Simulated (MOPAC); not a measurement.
## Excited-state calculation of C$_{4}$H$_{11}$AsSi

System: C$_{4}$H$_{11}$AsSi.
Method: PM3, closed shell (MOPAC 23.2.5).

The geometry comes from this level: GFN2-xTB.

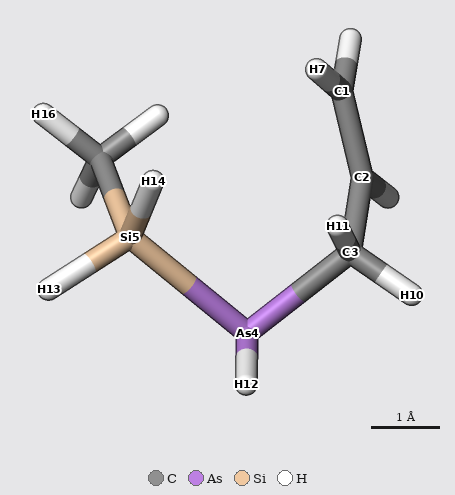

Fig. 1: The structure as given in the input (stick view, seen at a tilt; atoms are numbered from 1 in the order of the input).

### Key numbers

- outcome: converged
- heat of formation: 16.01 kcal/mol
- basis functions: 35
- HOMO: −9.18 eV
- LUMO: −1.09 eV
- dipole moment: 0.53 D
- hardware: 1 thread of Arm Neoverse N1, 98 GiB of memory available, shared host
- peak memory: 0.072 GiB

### Notes

MOPAC's energies along a path are heats of formation.

### Input (mol.mop)
```
meci 1scf cis c.i.=(2,1) pm3 aux(precision=9) threads=1
C4H11AsSi

C      0.046750 1    -2.077050 1     0.696750 1
C      1.128790 1    -1.321420 1     0.782180 1
C      1.750270 1    -0.605960 1    -0.358370 1
As     1.442890 1     1.373140 1    -0.177630 1
Si    -0.784090 1     1.370730 1    -0.883750 1
C     -1.895030 1     1.120410 1     0.639160 1
H     -0.447150 1    -2.252700 1    -0.246380 1
H     -0.379710 1    -2.562890 1     1.558360 1
H      1.606180 1    -1.166670 1     1.744930 1
H      2.833670 1    -0.764580 1    -0.355480 1
H      1.346690 1    -0.957260 1    -1.310100 1
H      1.943400 1     1.667680 1    -1.571570 1
H     -1.142230 1     2.650970 1    -1.518920 1
H     -1.096270 1     0.318700 1    -1.870340 1
H     -1.700880 1     0.156710 1     1.103660 1
H     -2.948600 1     1.160540 1     0.382930 1
H     -1.704670 1     1.889670 1     1.384570 1
```

Run as:
```bash
mopac mol.mop
```

### Log
```
MOPAC v23.2.5
PM3 CALCULATION RESULTS

 *  PM3        - The PM3 Hamiltonian to be used
 *  CIS        - C.I. USES 1 ELECTRON EXCITATIONS ONLY
 *  C.I.=(N,M) - 1 DOUBLY FILLED LEVELS USED IN A C.I. INVOLVING 2 M.O.'S
 *  1SCF       - DO 1 SCF AND THEN STOP
 *  THREADS=1  - MULTI-THREADING NOT USED
 *  AUX        - OUTPUT AUXILIARY INFORMATION
 *  MECI       - M.E.C.I. WORKING TO BE PRINTED
meci 1scf cis c.i.=(2,1) pm3 aux(precision=9) threads=1
 C4H11AsSi

   ATOM   CHEMICAL          X               Y               Z
  NUMBER   SYMBOL      (ANGSTROMS)     (ANGSTROMS)     (ANGSTROMS)

     1       C          0.04675000  *  -2.07705000  *   0.69675000  *
     2       C          1.12879000  *  -1.32142000  *   0.78218000  *
     3       C          1.75027000  *  -0.60596000  *  -0.35837000  *
     4      As          1.44289000  *   1.37314000  *  -0.17763000  *
     5      Si         -0.78409000  *   1.37073000  *  -0.88375000  *
     6       C         -1.89503000  *   1.12041000  *   0.63916000  *
     7       H         -0.44715000  *  -2.25270000  *  -0.24638000  *
     8       H         -0.37971000  *  -2.56289000  *   1.55836000  *
     9       H          1.60618000  *  -1.16667000  *   1.74493000  *
    10       H          2.83367000  *  -0.76458000  *  -0.35548000  *
    11       H          1.34669000  *  -0.95726000  *  -1.31010000  *
    12       H          1.94340000  *   1.66768000  *  -1.57157000  *
    13       H         -1.14223000  *   2.65097000  *  -1.51892000  *
    14       H         -1.09627000  *   0.31870000  *  -1.87034000  *
    15       H         -1.70088000  *   0.15671000  *   1.10366000  *
    16       H         -2.94860000  *   1.16054000  *   0.38293000  *
    17       H         -1.70467000  *   1.88967000  *   1.38457000  *

          CARTESIAN COORDINATES

    NO.       ATOM           X           Y           Z

     1         C          0.0467     -2.0770      0.6968
     2         C          1.1288     -1.3214      0.7822
     3         C          1.7503     -0.6060     -0.3584
     4        As          1.4429      1.3731     -0.1776
     5        Si         -0.7841      1.3707     -0.8838
     6         C         -1.8950      1.1204      0.6392
     7         H         -0.4471     -2.2527     -0.2464
     8         H         -0.3797     -2.5629      1.5584
     9         H          1.6062     -1.1667      1.7449
    10         H          2.8337     -0.7646     -0.3555
    11         H          1.3467     -0.9573     -1.3101
    12         H          1.9434      1.6677     -1.5716
    13         H         -1.1422      2.6510     -1.5189
    14         H         -1.0963      0.3187     -1.8703
    15         H         -1.7009      0.1567      1.1037
    16         H         -2.9486      1.1605      0.3829
    17         H         -1.7047      1.8897      1.3846

           Empirical Formula: C4 H11 As Si  =    17 atoms

      MOLECULAR POINT GROUP   :   C1

      RHF CALCULATION, NO. OF DOUBLY OCCUPIED LEVELS = 18

 -------------------------------------------------------------------------------
 meci 1scf cis c.i.=(2,1) pm3 aux(precision=9) threads=1
 C4H11AsSi

     1SCF WAS SPECIFIED, SO BFGS WAS NOT USED
     SCF FIELD WAS ACHIEVED

                              PM3 CALCULATION

          FINAL HEAT OF FORMATION =         16.00712 KCAL/MOL =      66.97378 KJ/MOL

          COSMO AREA              =        168.06 SQUARE ANGSTROMS
          COSMO VOLUME            =        175.80 CUBIC ANGSTROMS

          IONIZATION POTENTIAL    =          9.179604 EV          STATE:   1 SINGLET A
          HOMO LUMO ENERGIES (EV) =         -9.180 -1.095
          NO. OF FILLED LEVELS    =         18
          MOLECULAR WEIGHT        =        162.1380         POINT GROUP:  C1

          MOLECULAR DIMENSIONS (Angstroms)

            Atom       Atom       Distance
            H    16    H    10     6.13889
            H    13    H     8     5.77085
            H    17    H    14     3.28121

          SCF CALCULATIONS        =          1

          WALL-CLOCK TIME         =      0.023 SECONDS
          COMPUTATION TIME        =      0.017 SECONDS

   ATOM   CHEMICAL          X               Y               Z
  NUMBER   SYMBOL      (ANGSTROMS)     (ANGSTROMS)     (ANGSTROMS)

     1       C          0.04675000  *  -2.07705000  *   0.69675000  *
     2       C          1.12879000  *  -1.32142000  *   0.78218000  *
     3       C          1.75027000  *  -0.60596000  *  -0.35837000  *
     4      As          1.44289000  *   1.37314000  *  -0.17763000  *
     5      Si         -0.78409000  *   1.37073000  *  -0.88375000  *
     6       C         -1.89503000  *   1.12041000  *   0.63916000  *
     7       H         -0.44715000  *  -2.25270000  *  -0.24638000  *
     8       H         -0.37971000  *  -2.56289000  *   1.55836000  *
     9       H          1.60618000  *  -1.16667000  *   1.74493000  *
    10       H          2.83367000  *  -0.76458000  *  -0.35548000  *
    11       H          1.34669000  *  -0.95726000  *  -1.31010000  *
    12       H          1.94340000  *   1.66768000  *  -1.57157000  *
    13       H         -1.14223000  *   2.65097000  *  -1.51892000  *
    14       H         -1.09627000  *   0.31870000  *  -1.87034000  *
    15       H         -1.70088000  *   0.15671000  *   1.10366000  *
    16       H         -2.94860000  *   1.16054000  *   0.38293000  *
    17       H         -1.70467000  *   1.88967000  *   1.38457000  *

                             CARTESIAN COORDINATES

   1    C        0.046750000    -2.077050000     0.696750000
   2    C        1.128790000    -1.321420000     0.782180000
   3    C        1.750270000    -0.605960000    -0.358370000
   4   As        1.442890000     1.373140000    -0.177630000
   5   Si       -0.784090000     1.370730000    -0.883750000
   6    C       -1.895030000     1.120410000     0.639160000
   7    H       -0.447150000    -2.252700000    -0.246380000
   8    H       -0.379710000    -2.562890000     1.558360000
   9    H        1.606180000    -1.166670000     1.744930000
  10    H        2.833670000    -0.764580000    -0.355480000
  11    H        1.346690000    -0.957260000    -1.310100000
  12    H        1.943400000     1.667680000    -1.571570000
  13    H       -1.142230000     2.650970000    -1.518920000
  14    H       -1.096270000     0.318700000    -1.870340000
  15    H       -1.700880000     0.156710000     1.103660000
  16    H       -2.948600000     1.160540000     0.382930000
  17    H       -1.704670000     1.889670000     1.384570000

           Empirical Formula: C4 H11 As Si  =    17 atoms

      MOLECULAR POINT GROUP   :   C1

                  EIGENVALUES
 -35.45642 -29.03683 -26.80044 -20.43455 -18.86489 -16.61115 -15.42716 -15.26905
 -14.37997 -14.03177 -13.40861 -12.70665 -12.22276 -11.69202 -11.16446 -10.65266
  -9.76716  -9.17960  -1.09513   0.30211   0.96618   1.07241   1.46362   1.72753
   1.96002   3.53155   3.84780   4.05738   4.24196   4.37571   4.56656   4.59306
   4.61882   5.58434   5.80172

              NET ATOMIC CHARGES AND DIPOLE CONTRIBUTIONS

  ATOM NO.   TYPE          CHARGE      No. of ELECS.   s-Pop       p-Pop
    1          C          -0.173751        4.1738     1.18051     2.99324
    2          C          -0.124245        4.1242     1.18682     2.93743
    3          C          -0.240041        4.2400     1.18570     3.05434
    4         As           0.247203        4.7528     1.83760     2.91519
    5         Si           0.360075        3.6399     1.01739     2.62254
    6          C          -0.295147        4.2951     1.15583     3.13931
    7          H           0.084805        0.9152     0.91519
    8          H           0.083016        0.9170     0.91698
    9          H           0.097015        0.9030     0.90298
   10          H           0.074655        0.9253     0.92535
   11          H           0.066383        0.9336     0.93362
   12          H          -0.112820        1.1128     1.11282
   13          H          -0.126319        1.1263     1.12632
   14          H          -0.125030        1.1250     1.12503
   15          H           0.063452        0.9365     0.93655
   16          H           0.060087        0.9399     0.93991
   17          H           0.060661        0.9393     0.93934
 DIPOLE           X         Y         Z       TOTAL
 POINT-CHG.     0.606     0.801     1.255     1.607
 HYBRID        -0.949    -1.068    -1.559     2.115
 SUM           -0.343    -0.268    -0.304     0.531

          ATOMIC ORBITAL ELECTRON POPULATIONS

     Atom    s        px        py        pz
    1  C   1.18051   0.97791   1.00166   1.01367
    2  C   1.18682   0.97739   0.97772   0.98232
    3  C   1.18570   1.02236   1.04010   0.99188
    4 As   1.83760   1.01843   0.88088   1.01588
    5 Si   1.01739   0.89641   0.87919   0.84694
    6  C   1.15583   1.04355   1.04287   1.05289
    7  H   0.91519
    8  H   0.91698
    9  H   0.90298
   10  H   0.92535
   11  H   0.93362
   12  H   1.11282
   13  H   1.12632
   14  H   1.12503
   15  H   0.93655
   16  H   0.93991
   17  H   0.93934

          MULTI-ELECTRON CONFIGURATION INTERACTION CALCULATION

          COMPONENT OF SPIN  =  0.0

           NO OF CONFIGURATIONS CONSIDERED = 3

 CONFIGURATIONS CONSIDERED IN C.I.
 M.O. NUMBER :        18  19
          ENERGY

              1        1   0
          0.0000       1   0

              2        1   0
          3.2646       0   1

              3        0   1
          3.2646       1   0

  STATE       ENERGY (EV)        Q.N.  SPIN   SYMMETRY              POLARIZATION
         ABSOLUTE     RELATIVE                                X           Y           Z

    1+    0.000000    0.000000     1+  SINGLET     A
    2     2.651583    2.651583     1   TRIPLET     A
    3     3.877570    3.877570     2   SINGLET     A         0.6134      0.0103      0.0551
           The "+" symbol indicates the root used.

 *                    *
 * JOB ENDED NORMALLY *
 *                    *

 TOTAL JOB TIME:             0.03 SECONDS

 == MOPAC DONE ==
```

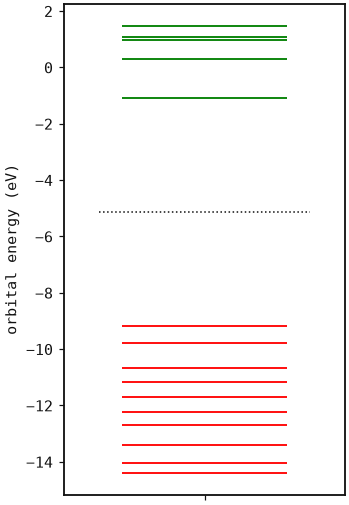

Fig. 2: Orbital energies near the frontier; the dotted line parts filled from empty levels, and levels within 0.02 eV of each other stand side by side. Highest filled −9.18 eV, lowest empty −1.10 eV, 8.08 eV apart.
